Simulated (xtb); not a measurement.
# Geometry relaxation of Si$_{2}$PNH$_{7}$ (charge −1) (part 1 of 4)

Si$_{2}$PNH$_{7}$, charge −1, SMILES N[SiH2][P-][SiH3], computed with GFN2-xTB, GBSA solvent dmso (xtb 6.7.1 later snapshot).

The geometry was optimised with GFN2-xTB.

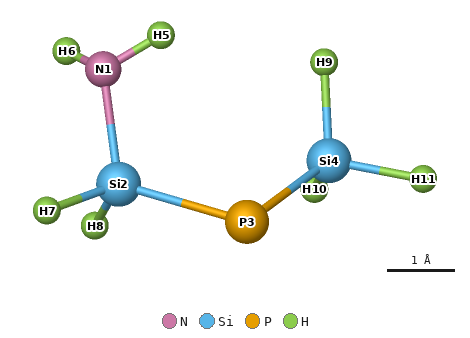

*The starting structure (ball-and-stick view, seen at a tilt; atoms are numbered from 1 in the order of the input).*

Bond lengths as drawn: H–N 1.01 Å, H–Si 1.47 to 1.49 Å, N–Si 1.76 Å and P–Si 2.16 to 2.17 Å.

## Input (mol.xyz)
```
11

N     -0.58240300     1.79853500    -0.06249400
Si    -0.28188000     0.69363700     1.26781800
P      1.43011200    -0.60400200     0.99339000
Si     0.80915400    -1.53714700    -0.84853300
H     -0.14141900     1.50903000    -0.92241200
H     -1.55412000     1.99372000    -0.25372900
H     -0.08232000     1.58195000     2.42306400
H     -1.57203600     0.00248600     1.53567200
H      0.66140100    -0.65361000    -2.03494400
H     -0.48986500    -2.24691100    -0.83926000
H      1.80337600    -2.53767900    -1.25856300
```

## File input.inp
```
$gbsa
   gbsagrid=extreme
$end
```

Machine: 1 thread of Arm Neoverse V1, 24 GiB of memory available, shared host.

Launched with:
```bash
xtb mol.xyz --gbsa dmso --input input.inp -o --chrg -1 > out.txt
```

## Log
```
* xtb version 6.7.1
   ID    Z sym.   atoms
    1    7 N      1
    2   14 Si     2, 4
    3   15 P      3
    4    1 H      5-11

           -------------------------------------------------
          |                Calculation Setup                |
           -------------------------------------------------

          program call               : xtb mol.xyz --gbsa dmso --input input.inp -o --chrg -1
          coordinate file            : mol.xyz
          omp threads                :                     1

           -------------------------------------------------
          |                 G F N 2 - x T B                 |
           -------------------------------------------------

      * Hamiltonian:
        H0-scaling (s, p, d)           1.850000    2.230000    2.230000
        zeta-weighting                 0.500000
      * Dispersion:
        s8                             2.700000
        a1                             0.520000
        a2                             5.000000
        s9                             5.000000
      * Repulsion:
        kExp                           1.500000    1.000000
        rExp                           1.000000
      * Coulomb:
        alpha                          2.000000
        third order                    shell-resolved
        anisotropic                    true
        a3                             3.000000
        a5                             4.000000
        cn-shift                       1.200000
        cn-exp                         4.000000
        max-rad                        5.000000

      * Solvation model:               GBSA
        Solvent                        dmso
        Parameter file                 internal GFN2-xTB/GBSA
        Dielectric constant                4.6680E+01
        Reference state                gsolv [1 M gas/solution]
        Free energy shift                  5.1617E-03 Eh       3.2390E+00 kcal/mol
        Temperature                        2.9815E+02 K
        Density                            1.1000E+00 kg/L
        Solvent mass                       7.8130E+01 g/mol
        Interaction kernel             Still
        Born radius scaling (c1)           1.6395E+00
        Born radii integrator          GBOBC
        Born offset                        2.2292E-03 a0       4.2127E-03 AA
        H-bond correction              true
        Ion screening                  false
        Surface tension                    1.0000E-05 Eh       1.5569E+01 dyn/cm
        Grid points                              5810 per atom

          ...................................................
          :                      SETUP                      :
          :.................................................:
          :  # basis functions                  41          :
          :  # atomic orbitals                  38          :
          :  # shells                           18          :
          :  # electrons                        26          :
          :  max. iterations                   250          :
          :  Hamiltonian                  GFN2-xTB          :
          :  restarted?                      false          :
          :  GBSA solvation                   true          :
          :  PC potential                    false          :
          :  electronic temp.          300.0000000     K    :
          :  accuracy                    1.0000000          :
          :  -> integral cutoff          0.2500000E+02      :
          :  -> integral neglect         0.1000000E-07      :
          :  -> SCF convergence          0.1000000E-05 Eh   :
          :  -> wf. convergence          0.1000000E-03 e    :
          :  Broyden damping             0.4000000          :
          :  net charge                         -1          :
          :  unpaired electrons                  0          :
          ...................................................

 iter      E             dE          RMSdq      gap      omega  full diag
   1    -12.6419440 -0.126419E+02  0.816E+00    4.23       0.0  T
   2    -12.8872177 -0.245274E+00  0.319E+00    3.82       1.0  T
   3    -12.8939145 -0.669675E-02  0.199E+00    3.87       1.0  T
   4    -12.8947959 -0.881427E-03  0.971E-01    3.69       1.0  T
   5    -12.8952468 -0.450940E-03  0.566E-01    3.70       1.0  T
   6    -12.8958139 -0.567085E-03  0.271E-01    3.70       1.0  T
   7    -12.8958227 -0.881053E-05  0.257E-01    3.69       1.0  T
   8    -12.8958574 -0.346394E-04  0.135E-01    3.71       1.0  T
   9    -12.8958706 -0.132384E-04  0.109E-01    3.69       1.0  T
  10    -12.8958822 -0.115991E-04  0.537E-02    3.71       1.0  T
  11    -12.8958847 -0.249278E-05  0.230E-02    3.71       1.3  T
  12    -12.8958848 -0.861679E-07  0.121E-02    3.71       2.5  T
  13    -12.8958853 -0.511889E-06  0.359E-03    3.71       8.4  T
  14    -12.8958853 -0.887953E-08  0.163E-03    3.71      18.5  T
  15    -12.8958853 -0.330767E-08  0.993E-04    3.71      30.4  T
  16    -12.8958853 -0.967875E-09  0.327E-04    3.71      92.3  T

   *** convergence criteria satisfied after 16 iterations ***

         #    Occupation            Energy/Eh            Energy/eV
      -------------------------------------------------------------
         1        2.0000           -0.7069692             -19.2376
       ...           ...                  ...                  ...
         7        2.0000           -0.4329383             -11.7809
         8        2.0000           -0.4310717             -11.7301
         9        2.0000           -0.4270521             -11.6207
        10        2.0000           -0.3826983             -10.4138
        11        2.0000           -0.3673076              -9.9949
        12        2.0000           -0.3443019              -9.3689
        13        2.0000           -0.3037152              -8.2645 (HOMO)
        14                         -0.1675092              -4.5582 (LUMO)
        15                         -0.1644638              -4.4753
        16                         -0.1585954              -4.3156
        17                         -0.1428542              -3.8873
        18                         -0.1324293              -3.6036
       ...                                ...                  ...
        38                          1.2686204              34.5209
      -------------------------------------------------------------
                  HL-Gap            0.1362060 Eh            3.7064 eV
             Fermi-level           -0.2356122 Eh           -6.4113 eV

 SCC (total)                   0 d,  0 h,  0 min,  0.010 sec
 SCC setup                      ...        0 min,  0.002 sec ( 15.664%)
 Dispersion                     ...        0 min,  0.000 sec (  0.426%)
 classical contributions        ...        0 min,  0.000 sec (  0.084%)
 integral evaluation            ...        0 min,  0.001 sec ( 10.089%)
 iterations                     ...        0 min,  0.005 sec ( 53.762%)
 molecular gradient             ...        0 min,  0.002 sec ( 19.124%)
 printout                       ...        0 min,  0.000 sec (  0.660%)

         :::::::::::::::::::::::::::::::::::::::::::::::::::::
         ::                     SUMMARY                     ::
         :::::::::::::::::::::::::::::::::::::::::::::::::::::
         :: total energy             -12.778838193464 Eh    ::
         :: w/o Gsasa/hb/shift       -12.765126306968 Eh    ::
         :: gradient norm              0.015579219351 Eh/a0 ::
         :: HOMO-LUMO gap              3.706353793711 eV    ::
         ::.................................................::
         :: SCC energy               -12.895873869281 Eh    ::
         :: -> isotropic ES            0.157121583528 Eh    ::
         :: -> anisotropic ES          0.007075996230 Eh    ::
         :: -> anisotropic XC          0.005125717312 Eh    ::
         :: -> dispersion             -0.010711290618 Eh    ::
         :: -> Gsolv                  -0.095072892830 Eh    ::
         ::    -> Gelec               -0.081361006333 Eh    ::
         ::    -> Gsasa               -0.009622780806 Eh    ::
         ::    -> Ghb                 -0.009250843836 Eh    ::
         ::    -> Gshift               0.005161738145 Eh    ::
         :: repulsion energy           0.117035675816 Eh    ::
         :: add. restraining           0.000000000000 Eh    ::
         :: total charge              -1.000000000000 e     ::
         :::::::::::::::::::::::::::::::::::::::::::::::::::::

      -----------------------------------------------------------
     |                   =====================                   |
     |                        A N C O P T                        |
     |                   =====================                   |
     |               Approximate Normal Coordinate               |
     |                Rational Function Optimizer                |
      -----------------------------------------------------------

          ...................................................
          :                      SETUP                      :
          :.................................................:
          :   optimization level            normal          :
          :   max. optcycles                   200          :
          :   ANC micro-cycles                  20          :
          :   degrees of freedom                27          :
          :.................................................:
          :   RF solver                   davidson          :
          :   write xtbopt.log                true          :
          :   linear?                        false          :
          :   energy convergence         0.5000000E-05 Eh   :
          :   grad. convergence          0.1000000E-02 Eh/α :
          :   maximum RF displ.          1.0000000          :
          :   Hlow (freq-cutoff)         0.1000000E-01      :
          :   Hmax (freq-cutoff)         5.0000000          :
          :   S6 in model hess.         20.0000000          :
          ...................................................

generating ANC from exact Hessian ...
Using Lindh-Hessian (1995)
 Shifting diagonal of input Hessian by    1.0701827934618501E-002
 Lowest  eigenvalues of input Hessian
    0.010000    0.010394    0.000000    0.000000    0.000000    0.000000
    0.000000    0.000000    0.011033    0.013736    0.014890    0.015167
    0.019028    0.020707    0.028311    0.028757    0.029464    0.030246
 Highest eigenvalues
    0.514862    0.550998    0.554651    0.711336    1.329484    1.389359

........................................................................
.............................. CYCLE    1 ..............................
........................................................................

 iter      E             dE          RMSdq      gap      omega  full diag
   1    -12.8958853 -0.128959E+02  0.147E-04    3.71       0.0  T
   2    -12.8958853 -0.113225E-10  0.878E-05    3.71     343.3  T
   3    -12.8958853 -0.248690E-13  0.956E-05    3.71     315.4  T
     SCC iter.                  ...        0 min,  0.001 sec
     gradient                   ...        0 min,  0.002 sec
 * total energy  :   -12.7788382 Eh     change       -0.8539480E-10 Eh
   gradient norm :     0.0155801 Eh/α   predicted     0.0000000E+00 (-100.00%)
   displ. norm   :     0.1598263 α      lambda       -0.1031668E-02
   maximum displ.:     0.0790017 α      in ANC's #4, #12, #14, ...

........................................................................
.............................. CYCLE    2 ..............................
........................................................................

 iter      E             dE          RMSdq      gap      omega  full diag
   1    -12.8954821 -0.128955E+02  0.468E-01    3.71       0.0  T
   2    -12.8955019 -0.197977E-04  0.336E-01    3.71       1.0  T
   3    -12.8955115 -0.969227E-05  0.124E-01    3.71       1.0  T
   4    -12.8955198 -0.824930E-05  0.979E-02    3.71       1.0  T
   5    -12.8955256 -0.581723E-05  0.623E-02    3.71       1.0  T
   6    -12.8955270 -0.133976E-05  0.258E-02    3.71       1.2  T
   7    -12.8955276 -0.679447E-06  0.150E-02    3.71       2.0  T
   8    -12.8955279 -0.249052E-06  0.675E-03    3.71       4.5  T
   9    -12.8955279 -0.521073E-07  0.281E-03    3.71      10.7  T
  10    -12.8955279 -0.737481E-08  0.127E-03    3.71      23.8  T
  11    -12.8955279 -0.127960E-08  0.837E-04    3.71      36.0  T
  12    -12.8955279 -0.465635E-09  0.570E-04    3.71      52.9  T
     SCC iter.                  ...        0 min,  0.004 sec
     gradient                   ...        0 min,  0.002 sec
 * total energy  :   -12.7793788 Eh     change       -0.5405850E-03 Eh
   gradient norm :     0.0075016 Eh/α   predicted    -0.5290111E-03 (  -2.14%)
   displ. norm   :     0.0848313 α      lambda       -0.2314927E-03
   maximum displ.:     0.0465080 α      in ANC's #3, #10, #4, ...

........................................................................
.............................. CYCLE    3 ..............................
........................................................................

 iter      E             dE          RMSdq      gap      omega  full diag
   1    -12.8957504 -0.128958E+02  0.193E-01    3.73       0.0  T
   2    -12.8957541 -0.373079E-05  0.128E-01    3.73       1.0  T
   3    -12.8957552 -0.110448E-05  0.493E-02    3.73       1.0  T
   4    -12.8957556 -0.393664E-06  0.324E-02    3.73       1.0  T
   5    -12.8957566 -0.929545E-06  0.226E-02    3.73       1.3  T
   6    -12.8957568 -0.229234E-06  0.104E-02    3.73       2.9  T
   7    -12.8957569 -0.686282E-07  0.435E-03    3.73       6.9  T
   8    -12.8957569 -0.165402E-07  0.238E-03    3.73      12.7  T
   9    -12.8957569 -0.168088E-08  0.167E-03    3.73      18.0  T
  10    -12.8957569 -0.212213E-08  0.937E-04    3.73      32.2  T
  11    -12.8957569 -0.578055E-09  0.525E-04    3.73      57.5  T
     SCC iter.                  ...        0 min,  0.003 sec
     gradient                   ...        0 min,  0.002 sec
 * total energy  :   -12.7795149 Eh     change       -0.1360925E-03 Eh
   gradient norm :     0.0043526 Eh/α   predicted    -0.1165797E-03 ( -14.34%)
   displ. norm   :     0.1048962 α      lambda       -0.1806166E-03
   maximum displ.:     0.0715991 α      in ANC's #3, #4, #8, ...

........................................................................
.............................. CYCLE    4 ..............................
........................................................................

 iter      E             dE          RMSdq      gap      omega  full diag
   1    -12.8959593 -0.128960E+02  0.137E-01    3.70       0.0  T
   2    -12.8959614 -0.208752E-05  0.908E-02    3.70       1.0  T
   3    -12.8959614 -0.345987E-07  0.285E-02    3.70       1.1  T
   4    -12.8959621 -0.671280E-06  0.158E-02    3.71       1.9  T
   5    -12.8959621 -0.413208E-07  0.103E-02    3.71       2.9  T
   6    -12.8959622 -0.702435E-07  0.877E-03    3.70       3.4  T
   7    -12.8959622 -0.482867E-07  0.612E-03    3.71       4.9  T
   8    -12.8959623 -0.227900E-07  0.308E-03    3.71       9.8  T
   9    -12.8959623 -0.699357E-08  0.163E-03    3.71      18.5  T
  10    -12.8959623 -0.247175E-08  0.885E-04    3.71      34.1  T
  11    -12.8959623 -0.975488E-09  0.262E-04    3.71     115.1  T
     SCC iter.                  ...        0 min,  0.004 sec
     gradient                   ...        0 min,  0.002 sec
 * total energy  :   -12.7796279 Eh     change       -0.1130304E-03 Eh
   gradient norm :     0.0043922 Eh/α   predicted    -0.9130178E-04 ( -19.22%)
   displ. norm   :     0.1324463 α      lambda       -0.1462642E-03
   maximum displ.:     0.1075359 α      in ANC's #3, #8, #16, ...

........................................................................
.............................. CYCLE    5 ..............................
........................................................................
```

Time and hardware: the xtb run behind this (11 atoms in its input) took 0.14 s of wall time on one thread of Arm Neoverse V1. The machine was shared, so the time is rough.
